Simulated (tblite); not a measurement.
# Geometry relaxation of C$_{6}$H$_{4}$F$_{2}$O

C$_{6}$H$_{4}$F$_{2}$O (2,3-difluorophenol), SMILES Oc1cccc(F)c1F, computed with GFN2-xTB geometry optimisation, gas phase (tblite 0.8.0).

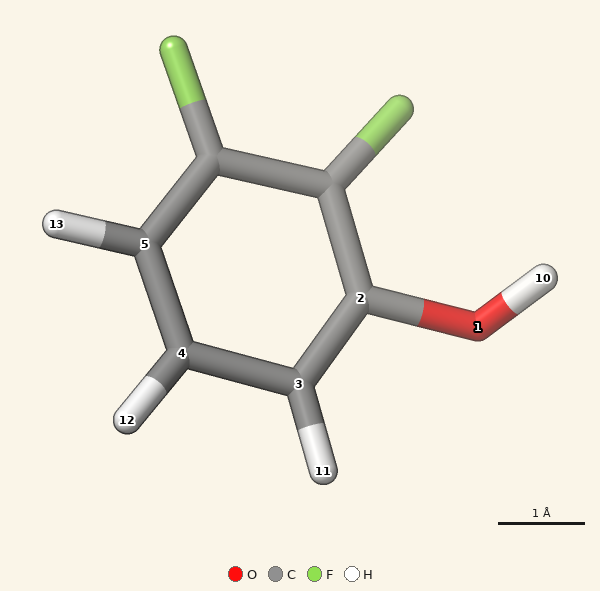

The structure as given in the input (stick view, seen at a tilt; atoms are numbered from 1 in the order of the input).

### Input file
```
{"job": {"xc": "GFN2-xTB", "basis": "xTB", "kind": "relax"}, "charge": 0, "multiplicity": 1}
O      2.446100    -0.465200    -0.187300
C      1.029000    -0.223500    -0.150000
C      0.257800    -1.359800    -0.073800
C     -1.157600    -1.092500    -0.047900
C     -1.639700     0.163400     0.061800
C     -0.817000     1.277400    -0.002600
F     -1.298100     2.564500     0.039600
C      0.606800     1.075700    -0.048700
F      1.465400     2.087900    -0.087800
H      3.084000     0.012800     0.412700
H      0.572200    -2.372200    -0.129300
H     -1.836400    -1.977000     0.013000
H     -2.729900     0.310500     0.129200
```

The first line tells a small driver script what to run in tblite; the rest is the geometry in Å.

Machine: 1 CPU thread, shared host.

Run as:
```bash
OMP_NUM_THREADS=1 python <driver script> task.json out
```

### Output
```
step      E/eV     max force
  0    -772.11916    4.393
  1    -772.50181    2.141
  2    -772.60717    0.846
  3    -772.67239    0.596
  4    -772.71537    0.519
  5    -772.73165    0.365
  6    -772.74580    0.341
  7    -772.76337    0.478
  8    -772.77865    0.369
  9    -772.79127    0.345
 10    -772.80526    0.426
 11    -772.82277    0.458
 12    -772.83835    0.431
 13    -772.84670    0.455
 14    -772.85430    0.370
 15    -772.86105    0.280
 16    -772.87145    0.277
 17    -772.87604    0.231
 18    -772.87896    0.133
 19    -772.88042    0.083
 20    -772.88164    0.095
 21    -772.88273    0.147
 22    -772.88388    0.122
 23    -772.88529    0.123
 24    -772.88686    0.087
 25    -772.88798    0.062
 26    -772.88840    0.051
 27    -772.88873    0.051
 28    -772.88919    0.052
 29    -772.88966    0.048
 30    -772.89000    0.044
 31    -772.89022    0.036
 32    -772.89042    0.042
 33    -772.89064    0.041
 34    -772.89083    0.031
 35    -772.89095    0.026
 36    -772.89102    0.016
 37    -772.89105    0.009
 38    -772.89107    0.006
 39    -772.89107    0.005
 40    -772.89108    0.005
 41    -772.89108    0.004
```

### Trajectory as extended XYZ (Å, eV, eV/Å), 12 frames, from step=0 to step=41
```
13
Properties=species:S:1:pos:R:3:forces:R:3 step=0 energy=-772.11916
O     2.4461   -0.4652   -0.1873   -0.5280   0.0300   0.1760
C     1.0290   -0.2235   -0.1500    4.1380  -1.1210   0.9570
C     0.2578   -1.3598   -0.0738   -3.2330   1.3190  -0.4310
C    -1.1576   -1.0925   -0.0479    1.7310  -2.6900   0.4140
C    -1.6397    0.1634    0.0618   -1.5110   1.5630  -0.2200
C    -0.8170    1.2774   -0.0026    1.7150   0.6200   0.1640
F    -1.2981    2.5645    0.0396    0.2450  -1.2450   0.0240
C     0.6068    1.0757   -0.0487   -3.0150   0.4370  -0.2480
F     1.4654    2.0879   -0.0878    0.2210   0.2540   0.0750
H     3.0840    0.0128    0.4127   -1.5630  -0.0610  -0.7340
H     0.5722   -2.3722   -0.1293    0.5810  -0.1480  -0.0110
H    -1.8364   -1.9770    0.0130    0.5650   0.9600  -0.1250
H    -2.7299    0.3105    0.1292    0.6540   0.0810  -0.0390
13
Properties=species:S:1:pos:R:3:forces:R:3 step=3 energy=-772.67239
O     2.4405   -0.4849   -0.1881   -0.0230  -0.5190  -0.0850
C     1.1047   -0.2397   -0.1049   -0.0520  -0.3450   0.1950
C     0.2212   -1.3296   -0.0946   -0.1540   0.2060  -0.0210
C    -1.1476   -1.1045   -0.0262    0.4330  -0.3030   0.0720
C    -1.6502    0.1769    0.0466   -0.3990   0.3130  -0.0440
C    -0.8022    1.2735    0.0059    0.4980  -0.3030   0.0090
F    -1.2901    2.5269    0.0411    0.0660  -0.2370   0.0240
C     0.5776    1.0552   -0.0630   -0.0740   0.1110   0.0020
F     1.4580    2.0889   -0.0830   -0.2340  -0.1130   0.0670
H     3.0234    0.0239    0.3881   -0.3880   0.4380  -0.1140
H     0.5876   -2.3513   -0.1291    0.1350   0.3850  -0.0270
H    -1.8219   -1.9534    0.0084    0.1060   0.2010  -0.0380
H    -2.7185    0.3201    0.1278    0.0850   0.1680  -0.0390
13
Properties=species:S:1:pos:R:3:forces:R:3 step=7 energy=-772.76337
O     2.4366   -0.5509   -0.1668   -0.0670   0.1310   0.3330
C     1.1119   -0.2628   -0.0918    0.0160   0.1110  -0.0890
C     0.2117   -1.3170   -0.0908    0.2240  -0.1490  -0.0160
C    -1.1401   -1.1016   -0.0160   -0.4570   0.1390  -0.0230
C    -1.6619    0.1796    0.0399    0.2440  -0.1000   0.0270
C    -0.7733    1.2403    0.0085   -0.3850   0.0310   0.0310
F    -1.2681    2.4887    0.0450    0.1180   0.1040   0.0120
C     0.5934    1.0352   -0.0568    0.1770  -0.1300   0.0210
F     1.4371    2.0875   -0.0704    0.1530   0.0620   0.0550
H     2.9494    0.0920    0.3416    0.0290   0.1490  -0.2950
H     0.6183   -2.3081   -0.1357    0.0490  -0.2150  -0.0090
H    -1.8115   -1.9371    0.0023   -0.1310  -0.2070   0.0010
H    -2.7211    0.3561    0.1200    0.0300   0.0730  -0.0470
13
Properties=species:S:1:pos:R:3:forces:R:3 step=11 energy=-772.82277
O     2.4197   -0.5711   -0.0706    0.1510   0.2010   0.0500
C     1.1034   -0.2747   -0.1006   -0.1450  -0.2110   0.3700
C     0.2030   -1.3411   -0.0898   -0.2030   0.0960  -0.1300
C    -1.1663   -1.1196   -0.0239    0.4010  -0.2210  -0.0030
C    -1.6564    0.1726    0.0447   -0.1380   0.1280  -0.0940
C    -0.7708    1.2333    0.0131    0.3170   0.0020  -0.0130
F    -1.2280    2.4943    0.0523   -0.0870   0.0150   0.0270
C     0.6047    1.0243   -0.0432   -0.2130   0.1040  -0.0690
F     1.4551    2.0853   -0.0451   -0.0190  -0.2670   0.0480
H     2.9225    0.1975    0.2337    0.0490   0.0390  -0.2210
H     0.6440   -2.3274   -0.1417   -0.2200   0.0560   0.0430
H    -1.8370   -1.9693   -0.0017    0.0480   0.1780  -0.0180
H    -2.7114    0.3978    0.1017    0.0580  -0.1190   0.0070
13
Properties=species:S:1:pos:R:3:forces:R:3 step=14 energy=-772.85430
O     2.4209   -0.5495   -0.0165   -0.1340  -0.2600  -0.0360
C     1.0957   -0.2893   -0.0498    0.0580   0.0720  -0.1830
C     0.1955   -1.3504   -0.1107    0.1910   0.0030   0.3170
C    -1.1629   -1.1290   -0.0250   -0.1420   0.2340  -0.1280
C    -1.6498    0.1715    0.0314    0.0590   0.0140   0.0140
C    -0.7627    1.2360    0.0162   -0.2200  -0.0450  -0.0920
F    -1.2192    2.5006    0.0592   -0.0590  -0.1070  -0.0050
C     0.5979    1.0143   -0.0492    0.1450  -0.1350   0.2270
F     1.4686    2.0505   -0.0260    0.1200  -0.0070   0.0060
H     2.9208    0.2539    0.1497    0.1080   0.2840  -0.0620
H     0.6231   -2.3374   -0.1376   -0.0870  -0.1120  -0.0210
H    -1.8468   -1.9680   -0.0063    0.0810   0.1580  -0.0500
H    -2.6986    0.3988    0.0938   -0.1210  -0.0990   0.0130
13
Properties=species:S:1:pos:R:3:forces:R:3 step=18 energy=-772.87896
O     2.4271   -0.5400    0.0068    0.1130   0.0440  -0.0550
C     1.1021   -0.2964   -0.0401    0.0290  -0.0180   0.0320
C     0.2011   -1.3555   -0.0802   -0.0050  -0.0010  -0.0120
C    -1.1581   -1.1136   -0.0404    0.0140  -0.0440   0.0840
C    -1.6531    0.1764    0.0237   -0.0250   0.0080  -0.0250
C    -0.7646    1.2346    0.0074    0.0260   0.0400   0.0840
F    -1.2267    2.4930    0.0613   -0.0120   0.0640  -0.0320
C     0.5997    1.0033   -0.0214    0.0100   0.0330   0.0090
F     1.4904    2.0261   -0.0137    0.0030   0.0350   0.0330
H     2.9191    0.2921    0.0896   -0.0740  -0.0720  -0.0600
H     0.5958   -2.3559   -0.1354   -0.0060  -0.0210   0.0610
H    -1.8424   -1.9443   -0.0187   -0.0460  -0.0520  -0.0730
H    -2.7079    0.3821    0.0903   -0.0260  -0.0180  -0.0450
13
Properties=species:S:1:pos:R:3:forces:R:3 step=22 energy=-772.88388
O     2.4365   -0.5376    0.0060   -0.0960   0.0210  -0.0720
C     1.1076   -0.3012   -0.0291   -0.0600   0.0240   0.0060
C     0.2023   -1.3582   -0.0718   -0.0080   0.0000   0.0480
C    -1.1580   -1.1147   -0.0315   -0.0150   0.0140  -0.0410
C    -1.6537    0.1779    0.0194    0.0340  -0.0120   0.0590
C    -0.7622    1.2376    0.0199   -0.0160  -0.0300  -0.0120
F    -1.2261    2.4987    0.0563    0.0460  -0.0450  -0.0040
C     0.6032    1.0016   -0.0095   -0.0170  -0.0110   0.0360
F     1.4967    2.0238   -0.0008   -0.0300  -0.0060   0.0250
H     2.9083    0.3059    0.0518    0.0560  -0.0110  -0.0200
H     0.5878   -2.3635   -0.1217    0.0170   0.0200   0.0460
H    -1.8478   -1.9451   -0.0372    0.0370   0.0260  -0.0180
H    -2.7123    0.3767    0.0772    0.0510   0.0100  -0.0530
13
Properties=species:S:1:pos:R:3:forces:R:3 step=26 energy=-772.88840
O     2.4307   -0.5359   -0.0220    0.0380   0.0130  -0.0070
C     1.1030   -0.2996   -0.0219    0.0220   0.0020   0.0140
C     0.2012   -1.3589   -0.0534    0.0050   0.0030   0.0050
C    -1.1578   -1.1148   -0.0275   -0.0020  -0.0040  -0.0200
C    -1.6510    0.1771    0.0267   -0.0160  -0.0040  -0.0390
C    -0.7614    1.2363    0.0320   -0.0160   0.0020  -0.0170
F    -1.2197    2.4980    0.0495   -0.0180   0.0120   0.0340
C     0.6027    1.0024    0.0088   -0.0150  -0.0010   0.0050
F     1.4931    2.0265    0.0148   -0.0050  -0.0120   0.0160
H     2.9101    0.3047    0.0245    0.0060  -0.0430  -0.0260
H     0.5871   -2.3637   -0.0969    0.0320   0.0110   0.0140
H    -1.8462   -1.9434   -0.0591   -0.0130  -0.0170   0.0330
H    -2.7093    0.3733    0.0536   -0.0170   0.0370  -0.0130
13
Properties=species:S:1:pos:R:3:forces:R:3 step=29 energy=-772.88966
O     2.4323   -0.5344   -0.0271   -0.0190  -0.0420   0.0140
C     1.1038   -0.2993   -0.0151   -0.0080  -0.0140  -0.0410
C     0.2017   -1.3591   -0.0477    0.0000   0.0070   0.0000
C    -1.1586   -1.1158   -0.0314    0.0070  -0.0070   0.0280
C    -1.6529    0.1763    0.0209   -0.0070   0.0180  -0.0420
C    -0.7642    1.2362    0.0315    0.0230  -0.0020   0.0120
F    -1.2202    2.4989    0.0550   -0.0240  -0.0100   0.0200
C     0.5997    1.0011    0.0152    0.0310  -0.0030  -0.0020
F     1.4923    2.0226    0.0238   -0.0010   0.0320   0.0140
H     2.9146    0.3038    0.0060    0.0070   0.0080  -0.0110
H     0.5917   -2.3628   -0.0871    0.0080   0.0110   0.0080
H    -1.8478   -1.9451   -0.0587    0.0130   0.0040   0.0160
H    -2.7099    0.3795    0.0437   -0.0280  -0.0020  -0.0160
13
Properties=species:S:1:pos:R:3:forces:R:3 step=33 energy=-772.89064
O     2.4311   -0.5395   -0.0321    0.0070   0.0050   0.0040
C     1.1038   -0.2991   -0.0184    0.0050   0.0200   0.0040
C     0.2011   -1.3578   -0.0436    0.0010   0.0050  -0.0110
C    -1.1594   -1.1158   -0.0292   -0.0010   0.0060  -0.0080
C    -1.6549    0.1772    0.0117    0.0110  -0.0120   0.0180
C    -0.7633    1.2347    0.0332   -0.0110   0.0070  -0.0090
F    -1.2231    2.4962    0.0629    0.0000   0.0010   0.0130
C     0.6016    1.0018    0.0187   -0.0130   0.0160  -0.0160
F     1.4897    2.0274    0.0334    0.0050  -0.0020   0.0110
H     2.9164    0.2979   -0.0065   -0.0010  -0.0180  -0.0060
H     0.5985   -2.3588   -0.0776   -0.0270  -0.0040   0.0050
H    -1.8463   -1.9466   -0.0550   -0.0010   0.0010   0.0160
H    -2.7127    0.3842    0.0316    0.0250  -0.0240  -0.0210
13
Properties=species:S:1:pos:R:3:forces:R:3 step=37 energy=-772.89105
O     2.4305   -0.5406   -0.0331    0.0020  -0.0020   0.0000
C     1.1037   -0.2968   -0.0193    0.0010  -0.0050  -0.0040
C     0.2015   -1.3564   -0.0434    0.0020   0.0010   0.0020
C    -1.1587   -1.1153   -0.0296    0.0010  -0.0020  -0.0040
C    -1.6537    0.1770    0.0089   -0.0010   0.0020   0.0060
C    -0.7643    1.2362    0.0325    0.0040   0.0000  -0.0020
F    -1.2266    2.4964    0.0691    0.0040   0.0040   0.0010
C     0.6010    1.0043    0.0178    0.0050  -0.0060   0.0010
F     1.4904    2.0286    0.0396   -0.0040   0.0040   0.0010
H     2.9209    0.2936   -0.0137   -0.0090   0.0020   0.0000
H     0.5947   -2.3591   -0.0722    0.0010   0.0030  -0.0020
H    -1.8456   -1.9463   -0.0505   -0.0010   0.0000   0.0050
H    -2.7115    0.3804    0.0230   -0.0050  -0.0020  -0.0060
13
Properties=species:S:1:pos:R:3:forces:R:3 step=41 energy=-772.89108
O     2.4307   -0.5409   -0.0328    0.0010   0.0020  -0.0020
C     1.1039   -0.2972   -0.0196    0.0000   0.0020   0.0010
C     0.2014   -1.3564   -0.0433    0.0010  -0.0010  -0.0010
C    -1.1588   -1.1153   -0.0297    0.0000   0.0000   0.0020
C    -1.6538    0.1771    0.0092   -0.0010  -0.0010  -0.0030
C    -0.7638    1.2359    0.0325   -0.0020   0.0000   0.0010
F    -1.2257    2.4964    0.0695    0.0040   0.0010   0.0000
C     0.6015    1.0039    0.0180   -0.0030   0.0010   0.0010
F     1.4899    2.0291    0.0401    0.0000  -0.0020   0.0000
H     2.9194    0.2941   -0.0147    0.0010   0.0010   0.0010
H     0.5951   -2.3588   -0.0722   -0.0010  -0.0020  -0.0020
H    -1.8456   -1.9463   -0.0496    0.0000   0.0010   0.0030
H    -2.7117    0.3803    0.0216    0.0010  -0.0010  -0.0020
```

### Summary

- outcome: converged
- total energy: −772.8911 eV
- peak memory: 0.18 GiB

The GFN2-xTB geometry optimisation behind this (13 atoms in its input) needed 0.2 s (wall time) on one thread of Arm Neoverse V2. The machine was shared, so the time is rough.
